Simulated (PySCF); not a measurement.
## NMR shielding calculation, with input and output: CH$_{5}$BCl$_{2}$OSi

- system: CH$_{5}$BCl$_{2}$OSi
- method: GIAO PBE0/cc-pVTZ NMR shielding, non-relativistic, gas phase (PySCF 2.14.0)

The geometry comes from this level: PBE0-D3(BJ)/def2-SVP. Figures and captions count atoms from 1; the log counts them from 0 in places.

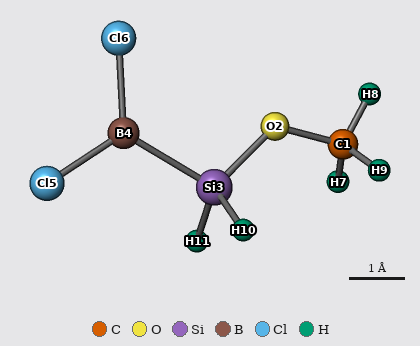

The structure as given in the input (ball-and-stick view, seen at a tilt; atoms are numbered from 1 in the order of the input). Bond lengths as drawn: B–Cl 1.74 to 1.75 Å, B–Si 2.01 Å, C–H 1.10 to 1.11 Å, C–O 1.40 Å, H–Si 1.50 Å and O–Si 1.67 Å.

## The input
```
{"job": {"kind": "nmr", "xc": "PBE0", "basis": "cc-pVTZ", "pop": true}, "charge": 0, "multiplicity": 1}
C      1.991988     0.357146    -0.315270
O      0.602741     0.384719    -0.483285
Si    -0.482944    -0.299541     0.578322
B     -2.328195    -0.100911    -0.206048
Cl    -3.680430    -0.834813     0.631505
Cl    -2.626340     0.779581    -1.678763
H      2.377878    -0.673979    -0.203772
H      2.464974     0.801153    -1.204358
H      2.314097     0.938535     0.568535
H     -0.426375     0.368688     1.921119
H     -0.167508    -1.750312     0.797144
```

The first line tells a small driver script what to run in PySCF; the rest is the geometry in Å.

Command:
```bash
OMP_NUM_THREADS=1 python <driver script> task.json out
```

## Output
```
coarse grid: 11232 points
cycle   1  E = -1350.5889058361  dE =  5.516e-01  |g| = 6.729e-01  |ddm| = 6.055e+00
cycle   2  E = -1350.4116543366  dE =  1.773e-01  |g| = 1.172e+00  |ddm| = 2.133e+00
cycle   3  E = -1350.6738565549  dE = -2.622e-01  |g| = 7.149e-02  |ddm| = 1.375e+00
cycle   4  E = -1350.6746840412  dE = -8.275e-04  |g| = 3.265e-02  |ddm| = 1.273e-01
cycle   5  E = -1350.6748966601  dE = -2.126e-04  |g| = 1.163e-02  |ddm| = 5.916e-02
cycle   6  E = -1350.6749323553  dE = -3.570e-05  |g| = 2.467e-03  |ddm| = 1.846e-02
cycle   7  E = -1350.6749340376  dE = -1.682e-06  |g| = 4.475e-04  |ddm| = 3.994e-03
final grid: 95904 points
cycle   8  E = -1350.6917360585  dE = -3.720e-05  |g| = 7.839e-03  |ddm| = 6.424e-02
cycle   9  E = -1350.6917257341  dE =  1.032e-05  |g| = 1.105e-02  |ddm| = 2.334e-02
cycle  10  E = -1350.6917473544  dE = -2.162e-05  |g| = 1.257e-03  |ddm| = 1.299e-02
cycle  11  E = -1350.6917476730  dE = -3.186e-07  |g| = 1.870e-04  |ddm| = 1.899e-03
cycle  12  E = -1350.6917476805  dE = -7.569e-09  |g| = 5.673e-05  |ddm| = 3.415e-04
cycle  13  E = -1350.6917476812  dE = -6.385e-10  |g| = 1.660e-05  |ddm| = 9.810e-05
```

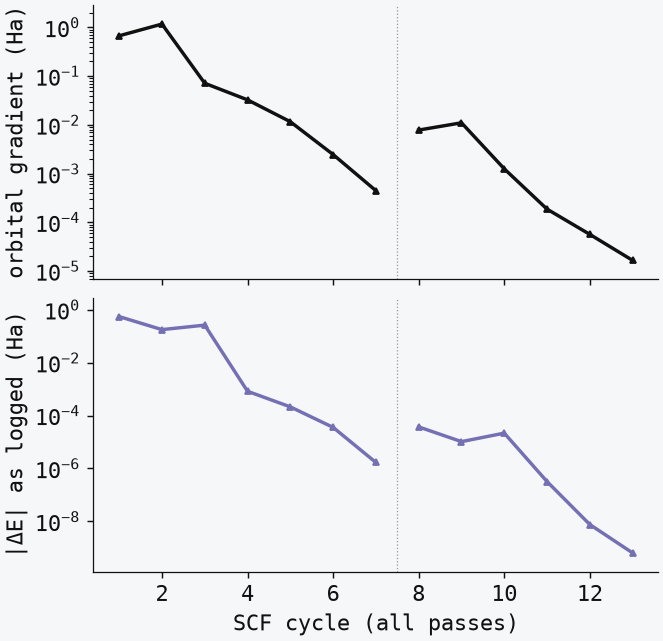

Convergence of the self-consistent field: orbital gradient and size of the energy change against the SCF cycle. The dotted line marks the change from a coarse to the final integration grid. The first 7 cycles use a coarse grid, the final grid takes over at cycle 8, and the field converges after 13 cycles in all.

```
converged SCF energy = -1350.6917476812

GIAO shielding tensors (ppm)
atom      isotropic    diamagn.    paramagn.     s11        s22        s33       span
  0 C      133.128     238.158    -105.030    105.324    106.961    187.099     81.775
  1 O      338.469     385.173     -46.705    301.475    353.840    360.091     58.615
  2 Si     391.434     888.397    -496.963    330.523    345.222    498.558    168.034
  3 B       26.919     193.517    -166.599    -36.491     23.568     93.680    130.171
  4 Cl     605.391    1145.784    -540.393    227.290    663.771    925.113    697.824
  5 Cl     580.126    1146.664    -566.538    186.803    636.309    917.265    730.462
  6 H       27.885      28.900      -1.016     24.228     25.442     33.984      9.757
  7 H       27.603      28.371      -0.769     23.374     25.536     33.898     10.524
  8 H       27.834      28.812      -0.979     24.186     25.284     34.032      9.847
  9 H       26.343      29.857      -3.514     23.103     25.671     30.255      7.152
 10 H       26.356      30.019      -3.663     23.127     25.773     30.169      7.042
```

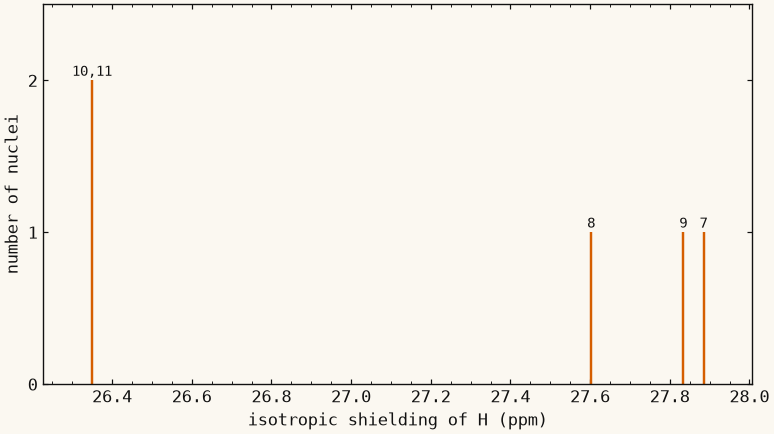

Isotropic shieldings of the hydrogen nuclei in this fixed geometry, labelled by atom number; shielding grows to the right, so chemical shift grows to the left. The least shielded is H10 (26.3 ppm), the most shielded H7 (27.9 ppm).

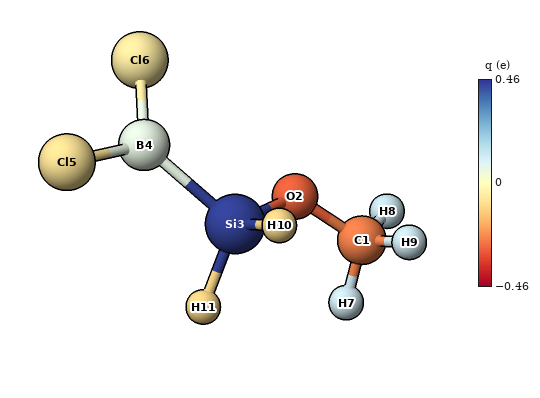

ESP-fitted charges, as the colour of each atom (ball-and-stick view, seen at a tilt; atoms are numbered from 1 in the order of the input). By element: C −0.24, O −0.29, Si +0.44, B +0.06, Cl −0.07 to −0.05 and H −0.10 to +0.13 e.

## Summary

```json
{"quantity": "outcome", "value": "converged"}
{"quantity": "total energy", "value": "−1350.691748 hartree"}
{"quantity": "HOMO", "value": "−8.15 eV"}
{"quantity": "LUMO", "value": "−2.11 eV"}
{"quantity": "dipole moment", "value": "1.41 D"}
{"quantity": "isotropic shielding, C", "value": "133.1 ppm"}
{"quantity": "isotropic shielding, O", "value": "338.5 ppm"}
{"quantity": "isotropic shielding, Si", "value": "391.4 ppm"}
{"quantity": "isotropic shielding, B", "value": "26.9 ppm"}
{"quantity": "isotropic shielding, Cl", "value": "580.1 to 605.4 ppm"}
{"quantity": "hardware", "value": "1 CPU thread, shared host"}
{"quantity": "wall time", "value": "68 s"}
{"quantity": "peak memory", "value": "1 GiB"}
```

Hardware: one thread of Arm Neoverse N1. The machine was shared with other jobs.
